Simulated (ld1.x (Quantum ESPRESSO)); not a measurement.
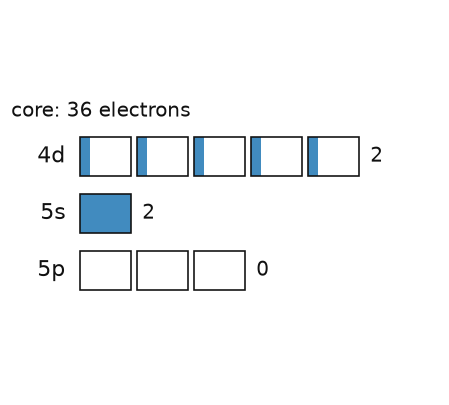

The valence shells of the reference configuration: a box for each of the 2l + 1 orbitals, shaded by the share of the shell that is filled, with the electron count at the right.

# Zr: pseudopotential generation (part 1 of 2)

System: zirconium (Zr, Z = 40), core [Kr], reference valence 4d2 5s2 5p0, valence charge 4.
Method: PAW potential, LDA (PZ), fully relativistic, made with ld1.x (Quantum ESPRESSO) 7.5.

The input:
```
 &input
   title='Zr', zed=40., rel=2, dft='PZ', iswitch=3,
   config='[Kr] 4d2 5s2 5p0', rel_dist='average',
   nld=5, rlderiv=4.85, eminld=-2.0, emaxld=5.0, deld=0.02
 /
 &inputp
   pseudotype=3, lpaw=.true., tm=.true., lloc=-1, rcloc=1.80,
   nlcc=.true., new_core_ps=.true.,
   which_augfun='PSQ', rmatch_augfun_nc=.true.,
   file_pseudopw='Zr.UPF', file_wfcaegen='ae.wfc', file_wfcncgen='nc.wfc', file_beta='beta', file_chi='chi', file_wfcusgen='us.wfc'
 /
6
5S  1  0   2.00   0.00  3.40  3.80  0.0
5S  1  0   0.00   2.15  3.40  3.80  0.0
5P  2  1   0.00   0.00  3.30  4.45  0.0
5P  2  1   0.00   0.20  3.30  4.45  0.0
4D  3  2   2.00   0.00  1.85  2.15  0.0
4D  3  2   0.00   3.10  1.85  2.15  0.0
 &test
   configts(1)='4d2 5s2 5p0'
 /
```

Input of the test run:
```
 &input
   title='Zr', zed=40., rel=2, dft='PZ', iswitch=2,
   config='[Kr] 4d2 5s2 5p0', rel_dist='average'
 /
 &test
   file_pseudo='Zr.UPF', nconf=8,
   configts(1)='4d2 5s2 5p0',
   configts(2)='4d2 5s1 5p0',
   configts(3)='4d2 5s0 5p0',
   configts(4)='4d1 5s0 5p0',
   configts(5)='4d2 5s1 5p1',
   configts(6)='4d2 5s1.5 5p0',
   configts(7)='4d2 5s0 5p1',
   configts(8)='4d3 5s0 5p0'
 /
```

Hardware: 1 CPU thread, shared host.

Run as:
```bash
ld1.x < Zr.in > Zr.out
```

Log:
```
     Program LD1 v.7.5
     --------------------------- All-electron run ----------------------------

     Zr
     dirac relativistic calculation

     atomic number is 40.00
     dft =PZ   lsd =0 sic =0 latt =0  beta=0.20 tr2=1.0E-14
     Exchange-correlation= PZ
                           (   1   1   0   0   0   0   0)
     mesh =1225 r(mesh) = 100.59681 a.u. xmin = -7.00 dx = 0.01250
     1 Ry =  13.60569312 eV, c = 137.03599908

     n l j   nl                  e(Ry)          e(Ha)          e(eV)
     Spin orbit split results
     1 0 0.5 1S 1( 2.00)     -1307.6336      -653.8168    -17791.2621
     2 0 0.5 2S 1( 2.00)      -181.1946       -90.5973     -2465.2782
     2 1 0.5 2P 1( 2.00)      -165.9912       -82.9956     -2258.4247
     2 1 1.5 2P 1( 4.00)      -159.6919       -79.8459     -2172.7186
     3 0 0.5 3S 1( 2.00)       -29.6504       -14.8252      -403.4147
     3 1 0.5 3P 1( 2.00)       -23.9881       -11.9940      -326.3741
     3 1 1.5 3P 1( 4.00)       -22.9836       -11.4918      -312.7081
     4 0 0.5 4S 1( 2.00)        -4.0048        -2.0024       -54.4877
     4 1 0.5 4P 1( 2.00)        -2.4783        -1.2391       -33.7187
     4 1 1.5 4P 1( 4.00)        -2.3456        -1.1728       -31.9138
     3 2 1.5 3D 1( 4.00)       -12.9599        -6.4800      -176.3286
     3 2 2.5 3D 1( 6.00)       -12.7762        -6.3881      -173.8297
     4 2 1.5 4D 1( 0.80)        -0.2804        -0.1402        -3.8154
     4 2 2.5 4D 1( 1.20)        -0.2709        -0.1354        -3.6858
     5 0 0.5 5S 1( 2.00)        -0.3377        -0.1689        -4.5948
     5 1 0.5 5P 1( 0.00)        -0.1193        -0.0596        -1.6227
     5 1 1.5 5P 1( 0.00)        -0.1115        -0.0558        -1.5172
     Averaged results
     1 0     1S 1( 2.00)     -1307.6336      -653.8168    -17791.2621
     2 0     2S 1( 2.00)      -181.1946       -90.5973     -2465.2782
     2 1     2P 1( 6.00)      -161.7916       -80.8958     -2201.2873
     3 0     3S 1( 2.00)       -29.6504       -14.8252      -403.4147
     3 1     3P 1( 6.00)       -23.3184       -11.6592      -317.2634
     4 0     4S 1( 2.00)        -4.0048        -2.0024       -54.4877
     4 1     4P 1( 6.00)        -2.3898        -1.1949       -32.5154
     3 2     3D 1(10.00)       -12.8497        -6.4249      -174.8292
     4 2     4D 1( 2.00)        -0.2747        -0.1374        -3.7376
     5 0     5S 1( 2.00)        -0.3377        -0.1689        -4.5948
     5 1     5P 1( 0.00)        -0.1141        -0.0570        -1.5523

     final scf error:  6.3E-15 reached in  39 iterations

     Etot =   -7190.041403 Ry,   -3595.020702 Ha,  -97825.496873 eV

     Ekin =    7428.157648 Ry,    3714.078824 Ha,  101065.233433 eV
     Encl =  -17360.037618 Ry,   -8680.018809 Ha, -236195.344432 eV
     Eh   =    2962.011889 Ry,    1481.005945 Ha,   40300.224791 eV
     Exc  =    -220.173323 Ry,    -110.086661 Ha,   -2995.610665 eV

     normalization and overlap integrals

     s(1S/1S) =  1.000000  <r> =   0.0371  <r2> =    0.0019  r(max) =   0.0241
     s(2S/2S) =  1.000000  <r> =   0.1625  <r2> =    0.0312  r(max) =   0.1368
     s(2P/2P) =  1.000000  <r> =   0.1387  <r2> =    0.0236  r(max) =   0.1066
     s(2P/2P) =  1.000000  <r> =   0.1431  <r2> =    0.0250  r(max) =   0.1107
     s(3S/3S) =  1.000000  <r> =   0.4592  <r2> =    0.2420  r(max) =   0.4111
     s(3P/3P) =  1.000000  <r> =   0.4555  <r2> =    0.2422  r(max) =   0.3960
     s(3P/3P) =  1.000000  <r> =   0.4661  <r2> =    0.2533  r(max) =   0.4060
     s(4S/4S) =  1.000000  <r> =   1.2118  <r2> =    1.6679  r(max) =   1.0764
     s(4P/4P) =  1.000000  <r> =   1.3475  <r2> =    2.0880  r(max) =   1.1602
     s(4P/4P) =  1.000000  <r> =   1.3796  <r2> =    2.1893  r(max) =   1.1896
     s(3D/3D) =  1.000000  <r> =   0.4507  <r2> =    0.2460  r(max) =   0.3451
     s(3D/3D) =  1.000000  <r> =   0.4543  <r2> =    0.2498  r(max) =   0.3495
     s(4D/4D) =  1.000000  <r> =   2.2799  <r2> =    6.5047  r(max) =   1.6058
     s(4D/4D) =  1.000000  <r> =   2.3087  <r2> =    6.6770  r(max) =   1.6260
     s(5S/5S) =  1.000000  <r> =   3.6942  <r2> =   15.5917  r(max) =   3.1147
     s(5P/5P) =  1.000000  <r> =   4.9805  <r2> =   28.7733  r(max) =   4.0496
     s(5P/5P) =  1.000000  <r> =   5.1082  <r2> =   30.2670  r(max) =   4.1521

     ------------------------ End of All-electron run ------------------------

     --------------------- Generating PAW atomic setup --------------------

      Generating local potential from pseudized AE potential:
      Matching radius rcloc =   1.8000

      Local pseudo, rcloc= 1.797 Estimated cut-off energy=     7.68 Ry

      Computing core charge for nlcc:

       r > 1.99 : true rho core
      Core charge pseudized with two Bessel functions
      Integrated core pseudo-charge :   9.71

     Fully relativistic calculation: |psi|^2

     Wfc 5S LC norm =  0.99997138 SC norm =  0.00002812 missing  0.00000051
     Speed at rcutus      0.224 a.u.,  v/c =  0.001632,  (v/c)^2 =  0.00000266

     Wfc 5P LC norm =  0.99998462 SC norm =  0.00001530 missing  0.00000008
     Speed at rcutus      0.243 a.u.,  v/c =  0.001774,  (v/c)^2 =  0.00000315

     Wfc 5P LC norm =  0.99998536 SC norm =  0.00001328 missing  0.00000136
     Speed at rcutus      0.245 a.u.,  v/c =  0.001791,  (v/c)^2 =  0.00000321

     Wfc 4D LC norm =  0.99992185 SC norm =  0.00007814 missing  0.00000001
     Speed at rcutus      0.766 a.u.,  v/c =  0.005590,  (v/c)^2 =  0.00003124

     Wfc 4D LC norm =  0.99992352 SC norm =  0.00007624 missing  0.00000023
     Speed at rcutus      0.768 a.u.,  v/c =  0.005604,  (v/c)^2 =  0.00003141
      Wfc-us  5S rcutus= 3.804  Estimated cut-off energy=     3.28 Ry
      Wfc-us  5S rcutus= 3.804  Estimated cut-off energy=     8.56 Ry
      Wfc-us  5P rcutus= 4.420  Estimated cut-off energy=     3.89 Ry
      Wfc-us  5P rcutus= 4.420  Estimated cut-off energy=     3.87 Ry
      Wfc-us  5P rcutus= 4.420  Estimated cut-off energy=     4.71 Ry
      Wfc-us  5P rcutus= 4.420  Estimated cut-off energy=     4.62 Ry
      Wfc-us  4D rcutus= 2.141  Estimated cut-off energy=    24.80 Ry
      Wfc-us  4D rcutus= 2.141  Estimated cut-off energy=    24.77 Ry
      Wfc-us  4D rcutus= 2.141  Estimated cut-off energy=    46.10 Ry
      Wfc-us  4D rcutus= 2.141  Estimated cut-off energy=    45.98 Ry

     Required augmentation: PSQ   radius:    4.450000

     Q pseudized with Bessel functions
     Expected ecutrho=     122.5889 due to l1=  2   l2=  2

     Estimated PAW energy = -222.964209 Ryd

     The PAW screened D coefficients
     1.51277     0.44855     0.00000     0.00000     0.00000     0.00000
     0.00000     0.00000     0.00000     0.00000
     0.44855     0.40055     0.00000     0.00000     0.00000     0.00000
     0.00000     0.00000     0.00000     0.00000
     0.00000     0.00000     0.25030     0.00000     0.23918     0.00000
     0.00000     0.00000     0.00000     0.00000
     0.00000     0.00000     0.00000     0.23255     0.00000     0.22640
     0.00000     0.00000     0.00000     0.00000
     0.00000     0.00000     0.23918     0.00000     0.23119     0.00000
     0.00000     0.00000     0.00000     0.00000
     0.00000     0.00000     0.00000     0.22640     0.00000     0.22277
     0.00000     0.00000     0.00000     0.00000
     0.00000     0.00000     0.00000     0.00000     0.00000     0.00000
    -0.08741     0.00000     0.10712     0.00000
     0.00000     0.00000     0.00000     0.00000     0.00000     0.00000
     0.00000    -0.07639     0.00000     0.10975
     0.00000     0.00000     0.00000     0.00000     0.00000     0.00000
     0.10712     0.00000    -1.03925     0.00000
     0.00000     0.00000     0.00000     0.00000     0.00000     0.00000
     0.00000     0.10975     0.00000    -0.97472

     The PAW descreened D coefficients (US)
     0.34121    -0.02585     0.00000     0.00000     0.00000     0.00000
     0.00000     0.00000     0.00000     0.00000
    -0.02585     1.02539     0.00000     0.00000     0.00000     0.00000
     0.00000     0.00000     0.00000     0.00000
     0.00000     0.00000     0.17668     0.00000     0.14961     0.00000
     0.00000     0.00000     0.00000     0.00000
     0.00000     0.00000     0.00000     0.18898     0.00000     0.16446
     0.00000     0.00000     0.00000     0.00000
     0.00000     0.00000     0.14961     0.00000     0.12437     0.00000
     0.00000     0.00000     0.00000     0.00000
     0.00000     0.00000     0.00000     0.16446     0.00000     0.14103
     0.00000     0.00000     0.00000     0.00000
     0.00000     0.00000     0.00000     0.00000     0.00000     0.00000
     0.62118     0.00000     0.08120     0.00000
     0.00000     0.00000     0.00000     0.00000     0.00000     0.00000
     0.00000     0.59403     0.00000     0.09426
     0.00000     0.00000     0.00000     0.00000     0.00000     0.00000
     0.08120     0.00000    -3.64508     0.00000
     0.00000     0.00000     0.00000     0.00000     0.00000     0.00000
     0.00000     0.09426     0.00000    -3.46050

     ------------------- End of pseudopotential generation -------------------

     --------------------------- All-electron run ----------------------------

     Zr
     dirac relativistic calculation

     atomic number is 40.00
     dft = SLA  PZ   NOGX NOGC   lsd =0 sic =0 latt =0  beta=0.20 tr2=1.0E-14
     Exchange-correlation=  SLA  PZ   NOGX NOGC
                           (   1   1   0   0   0   0   0)
     mesh =1225 r(mesh) = 100.59681 a.u. xmin = -7.00 dx = 0.01250
     1 Ry =  13.60569312 eV, c = 137.03599908

     n l j   nl                  e(Ry)          e(Ha)          e(eV)
     Spin orbit split results
     1 0 0.5 1S 1( 2.00)     -1307.6336      -653.8168    -17791.2621
     2 0 0.5 2S 1( 2.00)      -181.1946       -90.5973     -2465.2782
     2 1 0.5 2P 1( 2.00)      -165.9912       -82.9956     -2258.4247
     2 1 1.5 2P 1( 4.00)      -159.6919       -79.8459     -2172.7186
     3 0 0.5 3S 1( 2.00)       -29.6504       -14.8252      -403.4147
     3 1 0.5 3P 1( 2.00)       -23.9881       -11.9940      -326.3741
     3 1 1.5 3P 1( 4.00)       -22.9836       -11.4918      -312.7081
     4 0 0.5 4S 1( 2.00)        -4.0048        -2.0024       -54.4877
     4 1 0.5 4P 1( 2.00)        -2.4783        -1.2391       -33.7187
     4 1 1.5 4P 1( 4.00)        -2.3456        -1.1728       -31.9138
     3 2 1.5 3D 1( 4.00)       -12.9599        -6.4800      -176.3286
     3 2 2.5 3D 1( 6.00)       -12.7762        -6.3881      -173.8297
     4 2 1.5 4D 1( 0.80)        -0.2804        -0.1402        -3.8154
     4 2 2.5 4D 1( 1.20)        -0.2709        -0.1354        -3.6858
     5 0 0.5 5S 1( 2.00)        -0.3377        -0.1689        -4.5948
     5 1 0.5 5P 1( 0.00)        -0.1193        -0.0596        -1.6227
     5 1 1.5 5P 1( 0.00)        -0.1115        -0.0558        -1.5172
     Averaged results
     1 0     1S 1( 2.00)     -1307.6336      -653.8168    -17791.2621
     2 0     2S 1( 2.00)      -181.1946       -90.5973     -2465.2782
     2 1     2P 1( 6.00)      -161.7916       -80.8958     -2201.2873
     3 0     3S 1( 2.00)       -29.6504       -14.8252      -403.4147
     3 1     3P 1( 6.00)       -23.3184       -11.6592      -317.2634
     4 0     4S 1( 2.00)        -4.0048        -2.0024       -54.4877
     4 1     4P 1( 6.00)        -2.3898        -1.1949       -32.5154
     3 2     3D 1(10.00)       -12.8497        -6.4249      -174.8292
     4 2     4D 1( 2.00)        -0.2747        -0.1374        -3.7376
     5 0     5S 1( 2.00)        -0.3377        -0.1689        -4.5948
     5 1     5P 1( 0.00)        -0.1141        -0.0570        -1.5523

     final scf error:  6.3E-15 reached in  39 iterations

     Etot =   -7190.041403 Ry,   -3595.020702 Ha,  -97825.496873 eV

     Ekin =    7428.157648 Ry,    3714.078824 Ha,  101065.233433 eV
     Encl =  -17360.037618 Ry,   -8680.018809 Ha, -236195.344432 eV
     Eh   =    2962.011889 Ry,    1481.005945 Ha,   40300.224791 eV
     Exc  =    -220.173323 Ry,    -110.086661 Ha,   -2995.610665 eV

     normalization and overlap integrals

     s(1S/1S) =  1.000000  <r> =   0.0371  <r2> =    0.0019  r(max) =   0.0241
     s(2S/2S) =  1.000000  <r> =   0.1625  <r2> =    0.0312  r(max) =   0.1368
     s(2P/2P) =  1.000000  <r> =   0.1387  <r2> =    0.0236  r(max) =   0.1066
     s(2P/2P) =  1.000000  <r> =   0.1431  <r2> =    0.0250  r(max) =   0.1107
     s(3S/3S) =  1.000000  <r> =   0.4592  <r2> =    0.2420  r(max) =   0.4111
     s(3P/3P) =  1.000000  <r> =   0.4555  <r2> =    0.2422  r(max) =   0.3960
     s(3P/3P) =  1.000000  <r> =   0.4661  <r2> =    0.2533  r(max) =   0.4060
     s(4S/4S) =  1.000000  <r> =   1.2118  <r2> =    1.6679  r(max) =   1.0764
     s(4P/4P) =  1.000000  <r> =   1.3475  <r2> =    2.0880  r(max) =   1.1602
     s(4P/4P) =  1.000000  <r> =   1.3796  <r2> =    2.1893  r(max) =   1.1896
     s(3D/3D) =  1.000000  <r> =   0.4507  <r2> =    0.2460  r(max) =   0.3451
     s(3D/3D) =  1.000000  <r> =   0.4543  <r2> =    0.2498  r(max) =   0.3495
     s(4D/4D) =  1.000000  <r> =   2.2799  <r2> =    6.5047  r(max) =   1.6058
     s(4D/4D) =  1.000000  <r> =   2.3087  <r2> =    6.6770  r(max) =   1.6260
     s(5S/5S) =  1.000000  <r> =   3.6942  <r2> =   15.5917  r(max) =   3.1147
     s(5P/5P) =  1.000000  <r> =   4.9805  <r2> =   28.7733  r(max) =   4.0496
     s(5P/5P) =  1.000000  <r> =   5.1082  <r2> =   30.2670  r(max) =   4.1521

     ------------------------ End of All-electron run ------------------------

     Computing logarithmic derivative in   4.85442
     Computing logarithmic derivative in   4.85442
     Computing the partial wave expansion
     R is outside the sphere for l=    0 j= 0.50
     R is outside the sphere for l=    0 j= 0.50
     R is outside the sphere for l=    1 j= 0.50
     R is outside the sphere for l=    1 j= 0.50
     R is outside the sphere for l=    1 j= 1.50
     R is outside the sphere for l=    1 j= 1.50
     R is outside the sphere for l=    2 j= 1.50
     R is outside the sphere for l=    2 j= 1.50
     R is outside the sphere for l=    2 j= 2.50
     R is outside the sphere for l=    2 j= 2.50

     ---------------------- Testing the pseudopotential ----------------------

     Zr
     dirac relativistic calculation

     atomic number is 40.00   valence charge is  4.00
     dft = SLA  PZ   NOGX NOGC   lsd =0 sic =0 latt =0  beta=0.20 tr2=1.0E-14
     mesh =1225 r(mesh) = 100.59681 xmin = -7.00 dx = 0.01250

     n l  j  nl             e AE (Ry)       e PS (Ry)    De AE-PS (Ry)
     3 2 1.5 4D   1( 0.80)       -0.28043       -0.28043       -0.00000
     3 2 2.5 4D   1( 1.20)       -0.27090       -0.27090        0.00000
     1 0 0.5 5S   1( 2.00)       -0.33771       -0.33771        0.00000
     2 1 0.5 5P   1( 0.00)       -0.11926       -0.11926        0.00000
     2 1 1.5 5P   1( 0.00)       -0.11151       -0.11151        0.00000

     eps = 3.0E-16  iter =  3

     Etot =   -7190.041403 Ry,   -3595.020702 Ha,  -97825.496873 eV
     Etotps =  -222.964211 Ry,    -111.482105 Ha,   -3033.582626 eV

     Ekin =      16.032598 Ry,       8.016299 Ha,     218.134609 eV
     Encl =     -23.694052 Ry,     -11.847026 Ha,    -322.373995 eV
     Ehrt =       4.870565 Ry,       2.435283 Ha,      66.267419 eV
     Ecxc =    -220.173322 Ry,    -110.086661 Ha,   -2995.610660 eV
     (Ecc =     -11.685029 Ry,      -5.842514 Ha,    -158.982918 eV)

     ---------------------- End of pseudopotential test ----------------------
```

Output of the test run (extracts):
```
     ---------------------- Testing the pseudopotential ----------------------

     Zr
     dirac relativistic calculation

     atomic number is 40.00   valence charge is  4.00
     dft =SLA  PZ   NOGX NOGC   lsd =0 sic =0 latt =0  beta=0.20 tr2=1.0E-14
     mesh =1225 r(mesh) = 100.59681 xmin = -7.00 dx = 0.01250

     n l  j  nl             e AE (Ry)       e PS (Ry)    De AE-PS (Ry)
     3 2 1.5 4D   1( 0.80)       -0.28043       -0.28043       -0.00000
     3 2 2.5 4D   1( 1.20)       -0.27090       -0.27090        0.00000
     1 0 0.5 5S   1( 2.00)       -0.33771       -0.33771        0.00000
     2 1 0.5 5P   1( 0.00)       -0.11926       -0.11926        0.00000
     2 1 1.5 5P   1( 0.00)       -0.11151       -0.11151        0.00000

     eps = 3.0E-16  iter =  3

     Etot =   -7190.041403 Ry,   -3595.020702 Ha,  -97825.496873 eV
     Etotps =  -222.964211 Ry,    -111.482105 Ha,   -3033.582626 eV

     Ekin =      16.032598 Ry,       8.016299 Ha,     218.134609 eV
     Encl =     -23.694052 Ry,     -11.847026 Ha,    -322.373995 eV
     Ehrt =       4.870565 Ry,       2.435283 Ha,      66.267419 eV
     Ecxc =    -220.173322 Ry,    -110.086661 Ha,   -2995.610660 eV
     (Ecc =     -11.685029 Ry,      -5.842514 Ha,    -158.982918 eV)

     ---------------------- End of pseudopotential test ----------------------

     ---------------------- Testing the pseudopotential ----------------------

     Zr
     dirac relativistic calculation

     atomic number is 40.00   valence charge is  4.00
     dft =SLA  PZ   NOGX NOGC   lsd =0 sic =0 latt =0  beta=0.20 tr2=1.0E-14
     mesh =1225 r(mesh) = 100.59681 xmin = -7.00 dx = 0.01250

     n l  j  nl             e AE (Ry)       e PS (Ry)    De AE-PS (Ry)
     3 2 1.5 4D   1( 0.80)       -0.75502       -0.75713        0.00212
     3 2 2.5 4D   1( 1.20)       -0.74461       -0.74670        0.00210
     1 0 0.5 5S   1( 1.00)       -0.75130       -0.75229        0.00098
     2 1 0.5 5P   1( 0.00)       -0.48184       -0.48243        0.00058
     2 1 1.5 5P   1( 0.00)       -0.46920       -0.46973        0.00054

     eps = 1.8E-15  iter = 12

     Etot =   -7189.501048 Ry,   -3594.750524 Ha,  -97818.144960 eV
     Etotps =  -222.423458 Ry,    -111.211729 Ha,   -3026.225311 eV
     dEtot_ae =       0.540356 Ry
     dEtot_ps =       0.540753 Ry,   Delta E=      -0.000397 Ry

     Ekin =      15.282144 Ry,       7.641072 Ha,     207.924155 eV
     Encl =     -21.083148 Ry,     -10.541574 Ha,    -286.850839 eV
     Ehrt =       3.204841 Ry,       1.602420 Ha,      43.604076 eV
     Ecxc =    -219.827294 Ry,    -109.913647 Ha,   -2990.902703 eV
     (Ecc =     -11.685029 Ry,      -5.842514 Ha,    -158.982918 eV)

     ---------------------- End of pseudopotential test ----------------------

     ---------------------- Testing the pseudopotential ----------------------

     Zr
     dirac relativistic calculation

     atomic number is 40.00   valence charge is  4.00
     dft =SLA  PZ   NOGX NOGC   lsd =0 sic =0 latt =0  beta=0.20 tr2=1.0E-14
     mesh =1225 r(mesh) = 100.59681 xmin = -7.00 dx = 0.01250

     n l  j  nl             e AE (Ry)       e PS (Ry)    De AE-PS (Ry)
     3 2 1.5 4D   1( 0.80)       -1.29399       -1.30447        0.01049  !
     3 2 2.5 4D   1( 1.20)       -1.28248       -1.29284        0.01036  !
     1 0 0.5 5S   1( 0.00)       -1.19595       -1.20083        0.00488
     2 1 0.5 5P   1( 0.00)       -0.87538       -0.87913        0.00375
     2 1 1.5 5P   1( 0.00)       -0.85753       -0.86112        0.00359

     eps = 4.2E-17  iter =  7

     Etot =   -7188.527840 Ry,   -3594.263920 Ha,  -97804.903791 eV
     Etotps =  -221.447795 Ry,    -110.723897 Ha,   -3012.950739 eV
     dEtot_ae =       1.513564 Ry
     dEtot_ps =       1.516416 Ry,   Delta E=      -0.002852 Ry

     Ekin =      13.240802 Ry,       6.620401 Ha,     180.150285 eV
     Encl =     -17.082361 Ry,      -8.541180 Ha,    -232.417358 eV
     Ehrt =       1.803712 Ry,       0.901856 Ha,      24.540757 eV
     Ecxc =    -219.409948 Ry,    -109.704974 Ha,   -2985.224422 eV
     (Ecc =     -11.685029 Ry,      -5.842514 Ha,    -158.982918 eV)

     ---------------------- End of pseudopotential test ----------------------
```

(Continued in part 2.) Outcome of the run: generated.

Timing: the run behind this took 2.1 s of wall time on one thread (processor not recorded).
